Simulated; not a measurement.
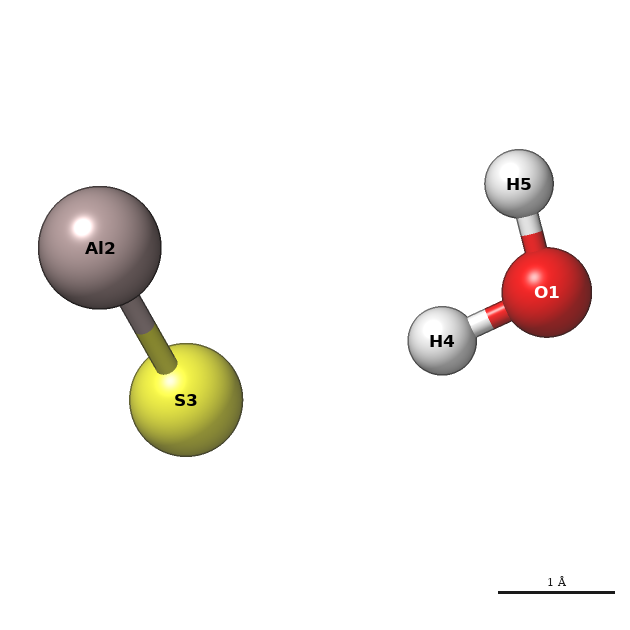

Charge −1, singlet. The computed structure is the end point of a PBE-D4/def2-SVPD optimisation. No frequency run is at hand to confirm it as a minimum.

What is the geometry at O1?

Answer. O1 has 2 neighbours (H4 at 1.00, H5 at 0.97 Å); the arrangement is bent.

Which bond is the longest?

Answer. Al2–S3, 2.140 Å.

The run behind this (5 atoms in its input) took 30 s on 2 threads of Arm Neoverse V1. The host was shared with other jobs. The program was a development build.
